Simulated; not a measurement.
# What NaTaS3 (model cell, started as cubic perovskite with Ta in the octahedra) distorts into, part 3 of 3

Wanted: the energy along a soft mode of NaTaS3 (model cell, started as cubic perovskite with Ta in the octahedra) and the structure at the end.

DFT PBE, scalar-relativistic, plane waves, PAW; PAW set soft_1.

So far. Step 5 (Energy along the mode, all amplitudes (two of the runs …): The lowest of the steps tried is at 0.04 Å, 0.961 meV/atom below the parent; the bottom of the well need not coincide with a step. Step 7 (The new phase in its own primitive cell): The largest force component left is 0.65 meV/Å and the pressure is 0.000 GPa, within the tolerances set. The cell now holds 22.61 Å³/atom. The relaxed cell has a = 6.836, c = 9.679 Å (conventional setting).

The structure was built from a prototype and need not be the compound's stable phase.

## 8. Modes of the new phase

A relaxed structure may still be a saddle point, so its zone-centre modes are computed. No field response is asked, and the gap on the mesh is small against the smearing.

input.yaml reads:

```yaml
crystal:
  lattice:
    - [-3.4178485478, 3.4178485478, 4.8392968332]
    - [3.4178485478, -3.4178485478, 4.8392968332]
    - [3.4178485478, 3.4178485478, -4.8392968332]
  atoms:
    - { symbol: Na, position: [0.75, 0.25, 0.5] }
    - { symbol: Na, position: [0.25, 0.75, 0.5] }
    - { symbol: Ta, position: [0.0, 0.0, 0.0] }
    - { symbol: Ta, position: [0.5, 0.5, 0.0] }
    - { symbol: S, position: [0.7525591391, 0.2474408609, 0.0] }
    - { symbol: S, position: [0.2474408609, 0.7525591391, 0.0] }
    - { symbol: S, position: [0.744862851, 0.744862851, 0.0] }
    - { symbol: S, position: [0.255137149, 0.255137149, 0.0] }
    - { symbol: S, position: [0.2474408609, 0.2474408609, 0.4948817219] }
    - { symbol: S, position: [0.7525591391, 0.7525591391, 0.5051182781] }
kpoints:
  mp_grid: { grid: [8, 8, 8] }
hamiltonian:
  xc: pbe
  pseudopotentials: { kind: paw, paw: { folder: soft_1 } }
scf:
  occupations: { method: methfessel_paxton, width: 0.2 }
output:
  eigenvalues: true
phonons:
  method: dfpt
```

On the command line:

```bash
$ dft run input.yaml --threads 4 --pin off --max-ram 16384MiB --backend cpu --events-out ev --progress --plain --runs-dir out
```

Numbers of over 12 decimals in the logs are rounded to 6 here.

The program printed:

```text
[...]
Crystal: 10 atoms, lattice volume = 226.125 Å³
Basis set: ecut = 420 eV, 4477 PW (Γ), exchange–correlation on 96×96×96 points (8 copies of the dense FFT grid, shifted against one another)
Bands: 50, of which v1, the nominal top of the filled ones, is band 40 counted from 1 (39 counted from 0)
Symmetry: 16 space group operations
k-points: 260 of 512 (irreducible under 1 space group operation, time reversal used)
[...]
SCF iter   1: F=—  HF=-28261.037561 eV  |F-HF|=—  |Δ(HF+E_count)|=         —  Δρ=3.75e-2  dr2=2.19e0  ethr=3.10e-3  ⟨swp⟩=8.1  Hψ=54436  notcnv=0
[...]
SCF iter  13: F=-28260.260221 eV  HF=-28260.260221 eV  |F-HF|=3.64e-12  |Δ(HF+E_count)|=  1.09e-11  S|Δr|=    0.00e0  Δρ=2.03e-8  dr2=7.25e-13  ethr=1.00e-12  ⟨swp⟩=14.2  Hψ=66880  notcnv=0
SCF 1 converged in 13 iterations: F = -28260.260221 eV  dr2 = 7.25e-13
[...]
DFPT response loops at Γ: preconditioner auto → Kerker (q_TF=auto, 2.294 Å⁻¹) (partly filled bands, converged f_vac=0.031); β = 1.00, the filter's whole step (`scf.mixing.beta` (0.50) is not read by the response loops under this deck's `scf.mixing.preconditioner`; to damp them name `kerker` or `kerker_dos`, under which they read `scf.mixing.beta`, and type it under 1.00, their step now; both keys bind the ground state too); Broyden in place of MSR1
SCF converged after 13 iterations
[...]
Free energy (F): -28260.260221 eV
[...]
Internal energy: -28260.268244 eV  (E = F + TS)
E sigma→0 (E₀):  -28260.262227 eV
Entropy (-TS):   0.008023 eV (0.802 meV/atom)
Fermi energy:    6.206025 eV
[...]
--- Band table (eV; the first three rows and the last of 260) ---
  k-point 0: bands = [... 36 lower, 5.5450, 5.6580, 5.6580, 5.7207, 6.3234, 6.3825, 6.3825, 8.1785, ... 6 higher]
  k-point 1: bands = [... 36 lower, 5.3715, 5.6651, 6.0595, 6.1184, 6.3796, 6.4643, 6.5290, 8.1891, ... 6 higher]
  k-point 2: bands = [... 36 lower, 5.3620, 5.5030, 5.5128, 5.6823, 6.3728, 7.4165, 7.4283, 8.2030, ... 6 higher]
  k-point 259: bands = [... 36 lower, 4.5484, 5.3746, 5.3746, 5.7756, 6.2977, 8.2320, 8.5732, 8.5732, ... 6 higher]
--- Phonons (Γ-DFPT): 10 representative perturbations + reference, on 260 of 512 k-points (Σ response iterations 32) ---
  k mesh reduced under 1 symmetry operation, with k and −k counted as one. Each operation leaves every solved perturbation unchanged. A smaller set is not used because it would not reduce the number of displacements times k-points to solve
  ASR residual: 6.969e-5 → 0.000e0 eV/Å²; symmetrization residual: 9.277e-6 eV/Å²
  ASR residual per site (eV/Å²): 1.71e-5 1.71e-5 6.44e-5 6.97e-5 3.52e-5 3.52e-5 2.83e-5 2.83e-5 3.52e-5 3.52e-5
  Γ frequencies (cm⁻¹): -101.33 -98.09 -98.09 -62.78 -38.93 -38.48 -38.48 -19.32 -18.13 -18.13 0.00 0.00 0.00 45.67 45.67 52.46 97.92 98.50 98.50 161.55 161.55 162.90 206.62 206.62 207.76 233.53 337.09 337.09 342.66 492.67
  non-analytic LO–TO correction: not included (Born effective charges unavailable; polar crystals: no LO–TO splitting at Γ)
```

Wall time 17 min (4 threads of Arm Neoverse V1, shared host); peak memory 7.5 GiB; 66 min of CPU time.

This step gave:

* sum-rule residual before enforcement: 6.97e-5 eV/Å²
* point group: 4/mmm
* highest optical mode at the zone centre (no LO-TO term): 492.7 cm⁻¹
* lowest optical zone-centre mode: -101.3 cm⁻¹

Patterns of degenerate modes are one choice out of their space. Modes at Γ, with each element's share of the kinetic energy (negative means imaginary):

```
mode  frequency (cm⁻¹)  symmetry  Na %  Ta %  S %
   1            -101.3       A2g     0     0  100
   2             -98.1        Eg     0     0  100
   3             -98.1        Eg     0     0  100
   4             -62.8       B2g     0     0  100
   5             -38.9       A2u    92     3    5
   6             -38.5        Eu    91     3    6
   7             -38.5        Eu    91     3    6
   8             -19.3       B1g   100     0    0
   9             -18.1        Eg   100     0    0
  10             -18.1        Eg   100     0    0
  11               0.0  acoustic     8    60   32
  12               0.0  acoustic     8    60   32
  13               0.0  acoustic     8    60   32
  14              45.7        Eu     1    37   62
  15              45.7        Eu     1    37   62
  16              52.5       A2u     1    42   57
  17              97.9       B1u     0     0  100
  18              98.5        Eu     0     0  100
  19              98.5        Eu     0     0  100
  20             161.6        Eu     0    97    3
  21             161.6        Eu     0    97    3
  22             162.9       A2u     0    90   10
  23             206.6        Eg     0     0  100
  24             206.6        Eg     0     0  100
  25             207.8       B1g     0     0  100
  26             233.5       A1g     0     0  100
  27             337.1        Eu     0     2   98
  28             337.1        Eu     0     2   98
  29             342.7       A2u     0     5   95
  30             492.7       A1g     0     0  100
```

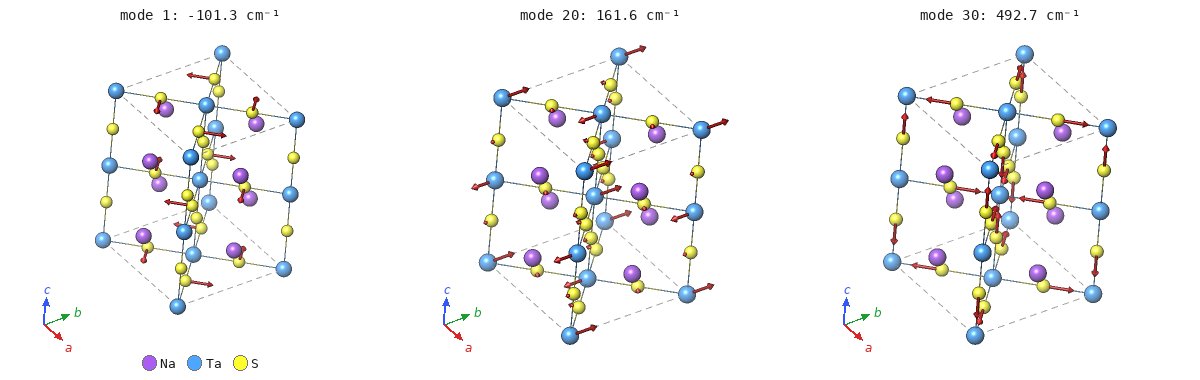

Displacement patterns of modes 1, 20 and 30 at Γ; arrows are exaggerated. Some periodic images of atoms are drawn too.

Before it was imposed, the acoustic sum rule was missed by 7.0e-5 eV/Å². Small misses are needed for a sound result but don't prove that mesh and cutoff are converged. The lowest optical mode is imaginary, 101.3i cm⁻¹, so the energy falls along it.

## 9. Results

| Property | Result |
| --- | --- |
| unstable mode of the parent | q = (-0.5, -0.5, -0.5), 143i cm⁻¹ |
| depth at the lowest point sampled | 0.961 meV/atom |
| largest atomic shift at that point | 0.04 Å |
| space group reached (within 0.01 Å) | I4/mmm |
| energy gained over the parent (first relaxation, on the mesh of the frozen mode) | 1.14 meV/atom |
| volume per atom, phase reached | 22.6 Å³ |
| gap on the k-mesh, phase reached | 0.0198 eV |
| lowest optical zone-centre mode, phase reached | -101 cm⁻¹ |
| highest optical mode at the zone centre (no LO-TO term), phase reached | 493 cm⁻¹ |

What this shows: Along this mode the structure falls into I4/mmm, 1.14 meV/atom below the parent. At the parent's cell the well is 0.961 meV/atom deep on the steps tried, with its lowest point at a shift of 0.04 Å. Relaxing atoms and cell changes the gain by +0.18 meV/atom against the lowest step (energies at zero smearing). The new phase still has an imaginary mode at the zone centre of its cell, so it is a saddle point on the way to a lower structure. How so shallow a well moves with the k mesh was not tested. Of the 6 patterns followed to their end from this parent, this one ends 78.4 meV/atom above the lowest, Imma. Another end point lies within 1 meV/atom; how such a difference moves with mesh and cutoff was not tested. Each path keeps the symmetry of its pattern, so a lower phase may lie along a pattern not tried. With no gap, or one that is small against the smearing, the frequencies hang on the k mesh and the smearing, most of all near Kohn anomalies. A semilocal functional can close a gap that the real compound would have, so the metallic treatment may be an artefact of the level. Spin-orbit coupling is left out, which can matter for the heavy elements here. A phonon run warned that its eigensolver left some bands unconverged in a pass. The starting cell was built on a prototype and not taken from a measurement, so the phase need not exist.

[Logs are printed without paths, hosts, clocks, repeated set-up lines and the standing remarks that a program may print on its own settings, such as how far it seeks lower states.]

[Hosts, paths, dates, database ids (printed as entryN), source tags and the programs' standing remarks are cut or masked in the printed files.]
